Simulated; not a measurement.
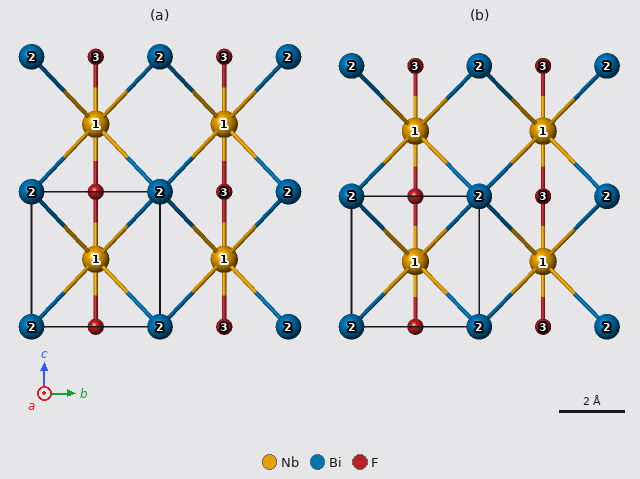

The structure of crystalline NbBiF (a generated structure, set up in P4/mmm) (coarse preliminary run) before (left) and after (right) a relaxation, at one scale.

A ball-and-stick model of the cell of the calculation, repeated 1 × 2 × 2 with one cell outlined, seen along the a axis.

Method: DFT PBE, scalar-relativistic, plane waves, PAW. (plane-wave cutoff 420 eV; k-point mesh 4 × 4 × 4; occupations gaussian; smearing width 0.1 eV; collinear spin; cell and atoms relaxed; force threshold 0.04 eV/Å; at most 70 steps)

### What changed between the two?

No atom moves by more than 0.005 Å relative to the cell. The volume changes by −4.5 %, with a = b 3.985 → 3.962 Å (−0.6 %), c 4.186 → 4.044 Å (−3.4 %). Among the contacts that change: Nb1–F3 2.093 → 2.022 Å, Nb1–Bi2 3.510 → 3.455 Å. The space group stays P4/mmm (No. 123). After 3 accepted moves (4 points after the start) the energy has fallen by 67.2 meV per cell of the calculation. All forces vanish by symmetry, so only the cell relaxes. Pressure: −3.92 GPa at the start and 0.06 GPa at the end. At 1 point the geometry stayed and the basis and grid were re-selected for the new cell (energy shift of 2.5 meV per cell of the calculation at most each time). Cost: 18 s on 1 thread of Arm Neoverse V2, on a shared host, peak memory 0.35 GiB.

Limits of the set-up: the k-point mesh may be coarse for a cell with partly filled bands.
